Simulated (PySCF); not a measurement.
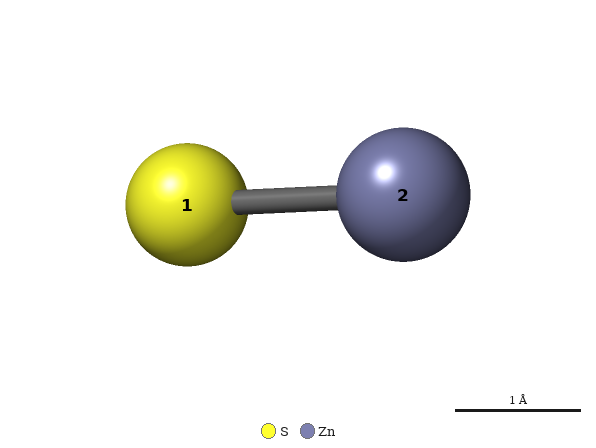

Computed geometry: PBE0-D3(BJ)/def2-SVP optimisation. No frequency run is at hand to confirm it as a minimum.

List the bonds and their lengths.

| bond | length (Å) |
| --- | --- |
| S1–Zn2 | 2.055 |

Timing: the PBE0-D3(BJ)/def2-SVP geometry optimisation behind this (2 atoms in its input) took 1.5 s of wall time on one thread (processor not recorded).
